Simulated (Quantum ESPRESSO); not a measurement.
# Al5In3As8 (In on 38 % of the Al sites, one arrangement): unfolded bands, part 3 of 5

Wanted: the spectral function A(k,E) of Al5In3As8 (In on 38 % of the Al sites, one arrangement) along the parent's path. Spin–orbit coupling is left out of the bands unless a step names it.

Quantum ESPRESSO 7.5; DFT, LDA, plane waves, ultrasoft GBRV pseudopotentials, scalar-relativistic.

So far, gap on the k-mesh (eV): step 2 (relaxing the atoms) 0.768; step 3 (self-consistent run) 0.768.

The structure was built from a prototype and need not be the compound's stable phase.

**4. Projected DOS and spectra**

projwfc.x splits the states by atom and shell, which the spectra need, since each shell has its own cross section.

Input file projwfc.in:

```
&projwfc
  prefix = 'pes'
  outdir = './tmp'
  filpdos = 'pes'
  ngauss = 0
  degauss = 0.00735
  DeltaE = 0.05
  Emin = -24.16
  Emax = 17.84
/
```

On the command line:

```console
OMP_NUM_THREADS=1 mpirun -n 8 projwfc.x -in projwfc.in > projwfc.out
```

The program printed:

```text
[banner, memory and clock lines left out]
Program PROJWFC v.7.5 starts

          URL

     ./tmp/pes.save/

     IMPORTANT: XC functional enforced from input :
     Exchange-correlation= PZ
                           (   1   1   0   0   0   0   0)
     Any further DFT definition will be discarded
     Please, verify this is what you really want

     Gaussian broadening (read from input): ngauss,degauss=   0    0.007350

     Calling projwave ....
     one sub-group per band group will be used

     linear algebra parallelized on   4 procs

  Problem Sizes
  natomwfc =           79
  nx       =           40
  nbnd     =           67
  nkstot   =           13
  npwx     =         1431
  nkb      =          243

     Atomic states used for projection
     (read from pseudopotential files):

     state #   1: atom   1 (Al ), wfc  1 (l=0 m= 1)
     state #   2: atom   1 (Al ), wfc  2 (l=1 m= 1)
     state #   3: atom   1 (Al ), wfc  2 (l=1 m= 2)
     state #   4: atom   1 (Al ), wfc  2 (l=1 m= 3)
     state #   5: atom   2 (Al ), wfc  1 (l=0 m= 1)
     state #   6: atom   2 (Al ), wfc  2 (l=1 m= 1)
     state #   7: atom   2 (Al ), wfc  2 (l=1 m= 2)
     state #   8: atom   2 (Al ), wfc  2 (l=1 m= 3)
     state #   9: atom   3 (Al ), wfc  1 (l=0 m= 1)
     state #  10: atom   3 (Al ), wfc  2 (l=1 m= 1)
     state #  11: atom   3 (Al ), wfc  2 (l=1 m= 2)
     state #  12: atom   3 (Al ), wfc  2 (l=1 m= 3)
     state #  13: atom   4 (Al ), wfc  1 (l=0 m= 1)
     state #  14: atom   4 (Al ), wfc  2 (l=1 m= 1)
     state #  15: atom   4 (Al ), wfc  2 (l=1 m= 2)
     state #  16: atom   4 (Al ), wfc  2 (l=1 m= 3)
     state #  17: atom   5 (In ), wfc  1 (l=2 m= 1)
     state #  18: atom   5 (In ), wfc  1 (l=2 m= 2)
     state #  19: atom   5 (In ), wfc  1 (l=2 m= 3)
     state #  20: atom   5 (In ), wfc  1 (l=2 m= 4)
     state #  21: atom   5 (In ), wfc  1 (l=2 m= 5)
     state #  22: atom   5 (In ), wfc  2 (l=0 m= 1)
     state #  23: atom   5 (In ), wfc  3 (l=1 m= 1)
     state #  24: atom   5 (In ), wfc  3 (l=1 m= 2)
     state #  25: atom   5 (In ), wfc  3 (l=1 m= 3)
     state #  26: atom   6 (Al ), wfc  1 (l=0 m= 1)
     state #  27: atom   6 (Al ), wfc  2 (l=1 m= 1)
     state #  28: atom   6 (Al ), wfc  2 (l=1 m= 2)
     state #  29: atom   6 (Al ), wfc  2 (l=1 m= 3)
     state #  30: atom   7 (In ), wfc  1 (l=2 m= 1)
     state #  31: atom   7 (In ), wfc  1 (l=2 m= 2)
     state #  32: atom   7 (In ), wfc  1 (l=2 m= 3)
     state #  33: atom   7 (In ), wfc  1 (l=2 m= 4)
     state #  34: atom   7 (In ), wfc  1 (l=2 m= 5)
     state #  35: atom   7 (In ), wfc  2 (l=0 m= 1)
     state #  36: atom   7 (In ), wfc  3 (l=1 m= 1)
[...]
state #  40: atom   8 (In ), wfc  1 (l=2 m= 2)
     state #  41: atom   8 (In ), wfc  1 (l=2 m= 3)
     state #  42: atom   8 (In ), wfc  1 (l=2 m= 4)
     state #  43: atom   8 (In ), wfc  1 (l=2 m= 5)
     state #  44: atom   8 (In ), wfc  2 (l=0 m= 1)
     state #  45: atom   8 (In ), wfc  3 (l=1 m= 1)
     state #  46: atom   8 (In ), wfc  3 (l=1 m= 2)
     state #  47: atom   8 (In ), wfc  3 (l=1 m= 3)
     state #  48: atom   9 (As ), wfc  1 (l=0 m= 1)
     state #  49: atom   9 (As ), wfc  2 (l=1 m= 1)
     state #  50: atom   9 (As ), wfc  2 (l=1 m= 2)
     state #  51: atom   9 (As ), wfc  2 (l=1 m= 3)
     state #  52: atom  10 (As ), wfc  1 (l=0 m= 1)
     state #  53: atom  10 (As ), wfc  2 (l=1 m= 1)
     state #  54: atom  10 (As ), wfc  2 (l=1 m= 2)
     state #  55: atom  10 (As ), wfc  2 (l=1 m= 3)
     state #  56: atom  11 (As ), wfc  1 (l=0 m= 1)
     state #  57: atom  11 (As ), wfc  2 (l=1 m= 1)
     state #  58: atom  11 (As ), wfc  2 (l=1 m= 2)
     state #  59: atom  11 (As ), wfc  2 (l=1 m= 3)
     state #  60: atom  12 (As ), wfc  1 (l=0 m= 1)
     state #  61: atom  12 (As ), wfc  2 (l=1 m= 1)
     state #  62: atom  12 (As ), wfc  2 (l=1 m= 2)
     state #  63: atom  12 (As ), wfc  2 (l=1 m= 3)
[...]
state #  72: atom  15 (As ), wfc  1 (l=0 m= 1)
     state #  73: atom  15 (As ), wfc  2 (l=1 m= 1)
     state #  74: atom  15 (As ), wfc  2 (l=1 m= 2)
     state #  75: atom  15 (As ), wfc  2 (l=1 m= 3)
     state #  76: atom  16 (As ), wfc  1 (l=0 m= 1)
     state #  77: atom  16 (As ), wfc  2 (l=1 m= 1)
     state #  78: atom  16 (As ), wfc  2 (l=1 m= 2)
     state #  79: atom  16 (As ), wfc  2 (l=1 m= 3)

 k =   0.0000000000  0.0000000000  0.0000000000
==== e(   1) =    -8.85840 eV ====
     psi = 0.145*[#  21]+0.145*[#  32]+0.145*[#  40]+0.083*[#  18]+0.083*[#  19]
          +0.083*[#  31]+0.083*[#  34]+0.083*[#  41]+0.083*[#  43]+0.046*[#  72]
          +0.003*[#  64]+0.003*[#  68]+0.003*[#  76]
    |psi|^2 = 0.999
==== e(   2) =    -8.77481 eV ====
     psi = 0.137*[#  18]+0.137*[#  19]+0.137*[#  31]+0.137*[#  34]+0.137*[#  41]
          +0.137*[#  43]+0.043*[#  21]+0.043*[#  32]+0.043*[#  40]+0.011*[#  64]
          +0.011*[#  68]+0.011*[#  76]+0.002*[#  67]+0.002*[#  70]+0.002*[#  77]

    |psi|^2 = 0.999
==== e(   3) =    -8.77481 eV ====
     psi = 0.137*[#  18]+0.137*[#  19]+0.137*[#  31]+0.137*[#  34]+0.137*[#  41]
          +0.137*[#  43]+0.043*[#  21]+0.043*[#  32]+0.043*[#  40]+0.011*[#  64]
          +0.011*[#  68]+0.011*[#  76]+0.002*[#  67]+0.002*[#  70]+0.002*[#  77]

    |psi|^2 = 0.999
==== e(   4) =    -8.74052 eV ====
     psi = 0.169*[#  21]+0.169*[#  32]+0.169*[#  40]+0.075*[#  18]+0.075*[#  19]
          +0.075*[#  31]+0.075*[#  34]+0.075*[#  41]+0.075*[#  43]+0.005*[#  48]
          +0.005*[#  56]+0.005*[#  60]+0.004*[#  64]+0.004*[#  68]+0.004*[#  76]

    |psi|^2 = 0.999
==== e(   5) =    -8.66737 eV ====
     psi = 0.126*[#  18]+0.126*[#  19]+0.126*[#  31]+0.126*[#  34]+0.126*[#  41]
          +0.126*[#  43]+0.063*[#  21]+0.063*[#  32]+0.063*[#  40]+0.007*[#  20]
          +0.006*[#  30]+0.006*[#  39]+0.005*[#  48]+0.005*[#  56]+0.005*[#  60]
          +0.004*[#  33]+0.004*[#  42]+0.003*[#  17]
    |psi|^2 = 0.999
==== e(   6) =    -8.66737 eV ====
     psi = 0.126*[#  18]+0.126*[#  19]+0.126*[#  31]+0.126*[#  34]+0.126*[#  41]
          +0.126*[#  43]+0.063*[#  21]+0.063*[#  32]+0.063*[#  40]+0.007*[#  20]
          +0.006*[#  30]+0.006*[#  39]+0.005*[#  48]+0.005*[#  56]+0.005*[#  60]
          +0.004*[#  33]+0.004*[#  42]+0.003*[#  17]
    |psi|^2 = 0.999
==== e(   7) =    -8.65740 eV ====
     psi = 0.219*[#  21]+0.219*[#  32]+0.219*[#  40]+0.052*[#  18]+0.052*[#  19]
          +0.052*[#  31]+0.052*[#  34]+0.052*[#  41]+0.052*[#  43]+0.006*[#  20]
          +0.004*[#  30]+0.004*[#  39]+0.002*[#  73]+0.002*[#  74]+0.002*[#  75]
          +0.002*[#  33]+0.002*[#  42]
    |psi|^2 = 0.999
==== e(   8) =    -8.65740 eV ====
[...]
+0.007*[#  43]+0.004*[#  17]
    |psi|^2 = 0.999
==== e(  13) =    -8.54805 eV ====
     psi = 0.325*[#  17]+0.245*[#  33]+0.245*[#  42]+0.085*[#  30]+0.085*[#  39]
[...]
+0.001*[#  41]+0.001*[#  43]
    |psi|^2 = 0.999
==== e(  14) =    -8.54805 eV ====
     psi = 0.325*[#  17]+0.245*[#  33]+0.245*[#  42]+0.085*[#  30]+0.085*[#  39]
[...]
+0.001*[#  41]+0.001*[#  43]
    |psi|^2 = 0.999
==== e(  15) =    -8.52483 eV ====
     psi = 0.303*[#  20]+0.227*[#  30]+0.227*[#  39]+0.076*[#  33]+0.076*[#  42]
[...]
+0.015*[#  43]
    |psi|^2 = 1.000
==== e(  16) =    -6.58717 eV ====
     psi = 0.084*[#  72]+0.081*[#  64]+0.081*[#  68]+0.081*[#  76]+0.076*[#  48]
[...]
+0.038*[#  44]
    |psi|^2 = 0.997
[...]
+0.002*[#  63]+0.002*[#  67]+0.002*[#  70]+0.002*[#  77]
[...]
+0.004*[#  43]
[...]
+0.004*[#  43]
[...]
+0.001*[#  38]+0.001*[#  44]+0.001*[#  45]+0.001*[#  46]
[...]
+0.004*[#  43]+0.003*[#  21]+0.003*[#  32]+0.003*[#  40]
[...]
+0.004*[#  43]+0.003*[#  21]+0.003*[#  32]+0.003*[#  40]
[...]
+0.001*[#  13]+0.002*[#  22]+0.002*[#  35]+0.002*[#  44]
[...]
+0.001*[#  64]+0.001*[#  68]+0.001*[#  76]
[...]
+0.001*[#  64]+0.001*[#  68]+0.001*[#  76]
[...]
+0.006*[#  46]+0.005*[#  72]
[...]
+0.004*[#  72]+0.002*[#  64]+0.002*[#  68]+0.002*[#  76]
[...]
+0.008*[#  75]
[...]
+0.008*[#  75]
[...]
+0.027*[#  12]+0.020*[#   4]+0.020*[#   7]+0.020*[#  14]
[...]
+0.019*[#  36]+0.019*[#  38]+0.019*[#  45]+0.019*[#  46]
[...]
+0.006*[#  62]+0.002*[#  10]+0.002*[#  11]+0.002*[#  12]
[...]
+0.006*[#  62]+0.002*[#  10]+0.002*[#  11]+0.002*[#  12]
[...]
+0.001*[#  58]+0.001*[#  63]
[...]
+0.010*[#   6]+0.010*[#   8]+0.010*[#  15]+0.010*[#  16]
[...]
+0.001*[#   1]+0.001*[#   5]+0.001*[#  13]
[...]
+0.001*[#  58]+0.001*[#  63]
[...]
+0.003*[#  68]+0.003*[#  76]+0.001*[#  72]
[...]
+0.002*[#  49]+0.002*[#  58]+0.002*[#  63]
[...]
+0.002*[#  49]+0.002*[#  58]+0.002*[#  63]
[...]
+0.001*[#  57]+0.001*[#  59]+0.001*[#  61]+0.001*[#  62]
[...]
+0.001*[#  57]+0.001*[#  59]+0.001*[#  61]+0.001*[#  62]
[...]
+0.002*[#  48]+0.002*[#  56]+0.002*[#  60]
[...]
+0.002*[#  36]+0.002*[#  38]+0.002*[#  45]+0.002*[#  46]
[...]
+0.002*[#  36]+0.002*[#  38]+0.002*[#  45]+0.002*[#  46]
[...]
+0.001*[#  27]+0.001*[#  28]+0.001*[#  29]
[...]
+0.004*[#  63]+0.002*[#  67]+0.002*[#  70]+0.002*[#  77]
[...]
+0.001*[#  77]
[...]
k =   0.1767766953  0.1767766953 -0.1767766953
[...]
+0.003*[#  64]+0.003*[#  68]+0.003*[#  76]
[...]
+0.002*[#  33]+0.002*[#  42]+0.001*[#  17]
[...]
+0.003*[#  33]+0.003*[#  42]+0.002*[#  17]
[...]
+0.001*[#  33]+0.001*[#  42]
[...]
+0.004*[#  41]+0.004*[#  43]
[...]
+0.005*[#  43]+0.003*[#  17]
[...]
+0.007*[#  20]
[...]
+0.001*[#  41]+0.001*[#  43]
[...]
+0.011*[#  43]
[...]
+0.001*[#  37]+0.001*[#  47]
[...]
+0.002*[#  38]+0.002*[#  45]+0.002*[#  46]
[...]
+0.001*[#  52]
[...]
+0.003*[#  67]+0.003*[#  70]+0.003*[#  77]
[...]
+0.003*[#  29]
[...]
+0.002*[#  16]
[...]
+0.002*[#  44]+0.002*[#  72]
[...]
+0.001*[#  76]
[...]
+0.002*[#  48]+0.002*[#  56]+0.002*[#  60]
[...]
+0.001*[#  75]
[...]
+0.002*[#  76]+0.002*[#  72]+0.002*[#  52]
[...]
+0.002*[#  76]
[...]
+0.003*[#  67]+0.003*[#  70]+0.003*[#  77]
[...]
[... cut ...]
001*[#  11]
[...]
+0.003*[#  16]+0.003*[#  10]+0.003*[#  11]+0.003*[#  12]
[...]
+0.002*[#  76]+0.001*[#  27]+0.001*[#  28]+0.001*[#  29]
[...]
+0.002*[#   1]+0.002*[#   5]+0.002*[#  13]
[...]
+0.004*[#  29]+0.002*[#  22]+0.002*[#  35]+0.002*[#  44]
[...]
+0.004*[#   8]+0.004*[#  15]+0.004*[#  16]+0.003*[#   9]
[...]
+0.002*[#  58]+0.002*[#  63]
[...]
+0.002*[#  52]+0.002*[#  64]+0.002*[#  68]+0.002*[#  76]
[...]
+0.001*[#  13]+0.001*[#  22]+0.001*[#  35]+0.001*[#  44]
[...]
+0.002*[#  13]+0.001*[#   9]+0.001*[#  52]+0.001*[#  72]
[...]
+0.002*[#   9]+0.002*[#  72]
[...]
+0.001*[#  64]+0.001*[#  68]+0.001*[#  76]
    |psi|^2 = 0.993
==== e(  41) =     3.62474 eV ====
     psi = 0.044*[#  49]+0.044*[#  58]+0.044*[#  63]+0.041*[#  53]+0.041*[#  54]
[...]
+0.006*[#  27]+0.006*[#  28]+0.006*[#  29]
    |psi|^2 = 0.995
==== e(  42) =     3.82472 eV ====
     psi = 0.050*[#  50]+0.050*[#  51]+0.050*[#  57]+0.050*[#  59]+0.050*[#  61]
[...]
+0.001*[#  23]+0.001*[#  37]+0.001*[#  47]
    |psi|^2 = 0.994
==== e(  43) =     3.92102 eV ====
     psi = 0.049*[#  73]+0.049*[#  74]+0.049*[#  75]+0.031*[#  50]+0.031*[#  51]
[...]
+0.001*[#  52]+0.001*[#  72]
    |psi|^2 = 0.993
==== e(  44) =     4.02555 eV ====
     psi = 0.054*[#  49]+0.054*[#  58]+0.054*[#  63]+0.043*[#  67]+0.043*[#  70]
[...]
+0.001*[#  22]+0.001*[#  35]+0.001*[#  44]
    |psi|^2 = 0.992
==== e(  45) =     4.46164 eV ====
     psi = 0.041*[#  73]+0.041*[#  74]+0.041*[#  75]+0.036*[#  50]+0.036*[#  51]
[...]
+0.002*[#  76]+0.002*[#  48]+0.002*[#  56]+0.002*[#  60]
    |psi|^2 = 0.990
==== e(  46) =     4.50403 eV ====
     psi = 0.075*[#  67]+0.075*[#  70]+0.075*[#  77]+0.044*[#  65]+0.044*[#  66]
[...]
|psi|^2 = 0.991
==== e(  47) =     4.92167 eV ====
     psi = 0.079*[#  73]+0.079*[#  74]+0.079*[#  75]+0.044*[#  65]+0.044*[#  66]
[...]
+0.019*[#  62]+0.019*[#  67]+0.019*[#  70]+0.019*[#  77]+0.013*[#  24]
          +0.013*[#  25]+0.013*[#  36]+0.013*[#  38]+0.013*[#  45]+0.013*[#  46]
          +0.012*[#  53]+0.012*[#  54]+0.012*[#  55]+0.004*[#  10]+0.004*[#  11]
          +0.004*[#  12]+0.003*[#   2]+0.003*[#   3]+0.003*[#   6]+0.003*[#   8]
          +0.003*[#  15]+0.003*[#  16]+0.002*[#   4]+0.002*[#   7]+0.002*[#  14]
          +0.002*[#  27]+0.002*[#  28]+0.002*[#  29]+0.001*[#  21]+0.001*[#  32]
          +0.001*[#  40]
    |psi|^2 = 0.992
==== e(  48) =     7.56791 eV ====
     psi = 0.037*[#   2]+0.037*[#   3]+0.037*[#   6]+0.037*[#   8]+0.037*[#  15]
          +0.037*[#  16]+0.034*[#  52]+0.034*[#   1]+0.034*[#   5]+0.034*[#  13]
          +0.029*[#   4]+0.029*[#   7]+0.029*[#  14]+0.022*[#   9]+0.022*[#  10]
          +0.02
```

The job ended after 2.6 s (8 MPI ranks of Intel Xeon Platinum 8559C (Emerald Rapids), shared host).

Numbers from this step:

| Property | Result |
| --- | --- |
| zero of energy | valence-band maximum |
| gap from the DOS mesh | 0.768 eV |
| share of occupied states in no projected shell | 0.0037 of the occupied states in the window |

The DOS has structure finer than the step of the table below, so its rows give means over 1 eV, whole bins alone (the curve runs from -14.6 to 4.31 eV). Peaks (eV: height): total -14.1: 94.8, -10.6: 16.9, -5.5: 22.4, -2.8: 17.7; As 4p -5.5: 11.3, -2.8: 10.7, -2.2: 10.9, -1.9: 9.75; As 4s -11.5: 3.15, -10.6: 10.9, -10.1: 10.4, 2.4: 1.99; Al 3p -2.8: 3.74, -2.2: 3.91, 2.4: 3.60, 4.1: 3.90; In 5p -2.8: 2.03, -1.5: 1.98, -1.0: 1.88, 4.2: 3.04.

The DOS by E, zero at the valence-band maximum; means over each step; 7 of 8 lines; values in states/eV/cell:

```csv
E (eV),total,As 4p,As 4s,Al 3p,In 5p,Al 3s,In 5s
-14,30.0,0.166,0.373,0.0433,0.0267,0.0141,0.00491
-13,0,0,0,0,0,0,0
-12,1.21,0.0278,0.714,0.105,0.0237,0.225,0.101
-11,7.44,0.187,4.62,1.19,0.276,0.674,0.317
-10,7.35,0.0842,4.98,1.14,0.540,0.212,0.123
-9,0,0,0,0,0,0,0
-8,0,0,0,0,0,0,0
-7,0,0,0,0,0,0,0
-6,3.98,2.01,0.0657,0.213,0.0849,0.594,0.990
-5,8.26,4.24,0.421,0.460,0.217,1.90,0.964
-4,2.55,1.37,0.243,0.274,0.104,0.347,0.185
-3,10.2,6.10,0.268,2.06,1.10,0.374,0.198
-2,12.8,8.40,0.154,2.46,1.29,0.201,0.158
-1,8.67,6.33,0.0421,0.848,1.24,0.0451,0.0403
0,1.58,1.29,0.00291,0.0511,0.201,6.4e-4,4.9e-4
1,0.604,0.0427,0.119,0.199,0.0466,0.0851,0.0702
2,7.35,1.23,1.00,2.10,0.684,0.951,0.716
3,11.4,2.69,1.04,2.58,1.13,1.45,1.02
```

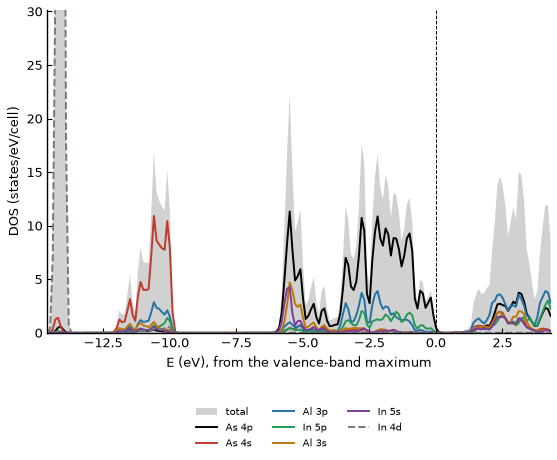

DOS, plotted against E. The peaks of deep states run off the scale.

Simulated valence spectra by photon energy, shown to 13 eV, since a deeper line would dwarf them at some energies; the 100 % can be that line's tail at the edge; this run's widths, added to any smearing of the DOS itself: Gaussian 0.15 eV, Lorentzian 0.2 eV plus 0.03 an eV of depth. Intensity against binding energy, zero at the valence-band maximum; values in % of the maximum within 13 eV:

```csv
binding energy (eV),21.2 eV,150 eV,1253.6 eV,1486.7 eV,9251.7 eV
0,15.6,11.1,11.0,11.7,5.23
2,99.7,82.7,67.2,71.6,34.8
4,20.1,23.2,19.2,20.6,12.9
6,16.0,19.9,17.4,18.7,13.1
8,1.12,4.72,6.23,6.48,3.45
10,4.29,73.4,69.4,76.0,74.4
12,-,27.9,41.9,43.2,20.6
```

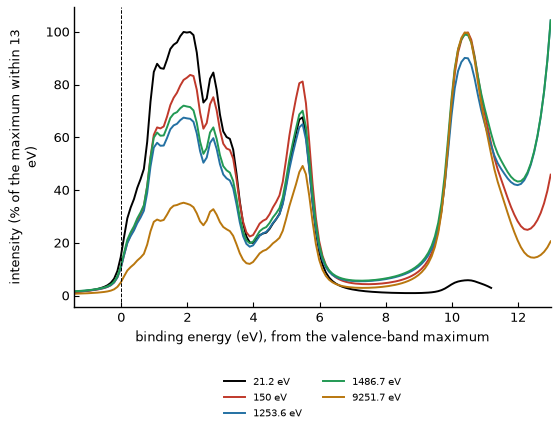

Intensity, plotted against binding energy.

Maxima picked by a test of local sharpness, so broad peaks and shoulders can be missing; peaks within 0.45 eV of a curve's cut are left out. Valence peaks, by row:

```csv
photon energy (eV),binding energy (eV),height (% of the maximum within 13 eV),main shell,its share (%)
21.2,10.46,5.814,As 4p,34.75
21.2,5.462,68.24,As 4p,93.25
21.2,2.762,85.18,As 4p,92.37
21.2,2.112,100,As 4p,93.58
21.2,1.912,99.99,As 4p,93.44
21.2,1.062,87.95,As 4p,93.74
150,14.11,496.6,In 4d,98.66
150,10.46,100,As 4s,72.32
150,5.462,82.03,As 4p,47.29
150,2.762,75.58,As 4p,63.47
150,2.112,83.9,As 4p,68
150,1.112,63.85,As 4p,78.58
1254,14.11,1181,In 4d,99.54
1254,10.41,90.28,As 4s,69.22
1254,5.462,65.47,As 4p,57.95
1254,2.762,60.06,As 4p,78.12
1254,1.912,67.48,As 4p,82.56
1254,1.062,58.01,As 4p,84.74
1487,14.11,1178,In 4d,99.48
1487,10.41,99.11,As 4s,71.55
1487,5.462,70.58,As 4p,57.36
1487,2.762,64.16,As 4p,78.04
1487,1.912,72.02,As 4p,82.54
1487,1.062,61.9,As 4p,84.73
9252,14.11,204,In 4d,96.72
9252,10.41,100,As 4s,90.75
9252,5.462,49.15,In 5s,41.8
9252,2.762,32.95,As 4p,65.39
9252,1.862,35.2,As 4p,72.57
9252,1.062,28.87,As 4p,78.2
```

The intensity has structure finer than the step of the table below, so its rows give means over 2 eV, whole bins alone (the curve runs from -14.6 to 1.41 eV). Peaks (eV: height): Al K-beta -10.5: 56.1, -2.2: 99.9; Al L2,3 -10.9: 24.1, -5.4: 99.5; As K-beta valence -2.0: 100.0; As L3-N1 -10.5: 99.9.

Shapes are the site's partial DOS without matrix elements, which overweights lines from ligand s bands. The intensity by emission energy less the core level's binding energy, zero at the valence-band maximum; means over each step; values in % of the unpolarised maximum:

| emission energy less the core level's binding energy (eV) | Al K-beta | Al L2,3 | As K-beta valence | As L3-N1 |
| --- | --- | --- | --- | --- |
| -12 | 14.5 | 10.5 | 4.01 | 37.7 |
| -10 | 34.9 | 11.4 | 6.19 | 71.1 |
| -8 | 3.76 | 0.841 | 12.0 | 10.7 |
| -6 | 12.2 | 37.8 | 38.4 | 6.34 |
| -4 | 34.8 | 23.4 | 65.3 | 7.63 |
| -2 | 81.2 | 8.63 | 94.5 | 4.55 |
| 0 | 12.3 | 0.523 | 49.4 | 1.29 |

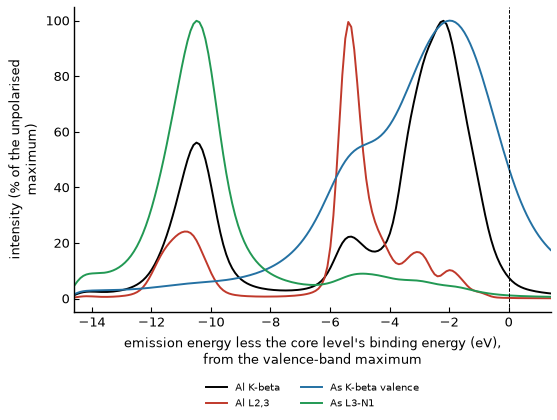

Intensity against emission energy less the core level's binding energy.

[end of part 3 of 5]

[Logs are printed without paths, hosts, clocks, repeated set-up lines and the standing remarks that a program may print on its own settings, such as how far it seeks lower states.]

[Hosts, paths, dates, database ids (printed as entryN), source tags and the programs' standing remarks are cut or masked in the printed files.]

[Maps of the electrostatic potential energy from the unnamed code leave out the sawtooth potential of an applied field or a dipole correction, so their vacuum need not be flat; work functions include it.]
